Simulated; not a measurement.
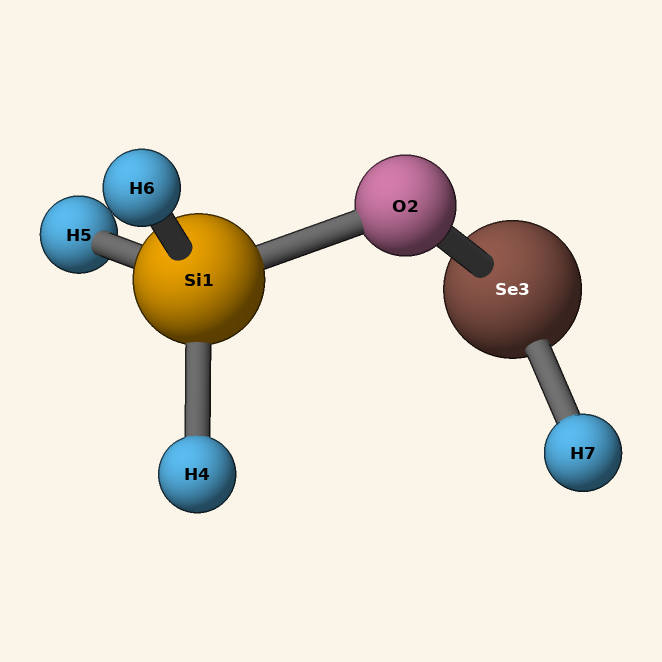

The questions are on Mulliken charges. The computed structure is the end point of a PBE-D4/def2-SVP optimisation. No frequency run is at hand to confirm it as a minimum. Properties computed with RKS PBE-D4/def2-SVP.

List the Mulliken charges.

```csv
atom,value (e)
Si1,0.47
O2,−0.52
Se3,0.21
H4,−0.08
H5,−0.07
H6,−0.07
H7,0.05
```

Mulliken values depend strongly on the basis set and can even reverse the polarity of a bond.

The run behind this (7 atoms in its input) took 12 s (wall time) on 2 threads of Arm Neoverse V2. The host was shared, so the time is rough. The program was a development build.
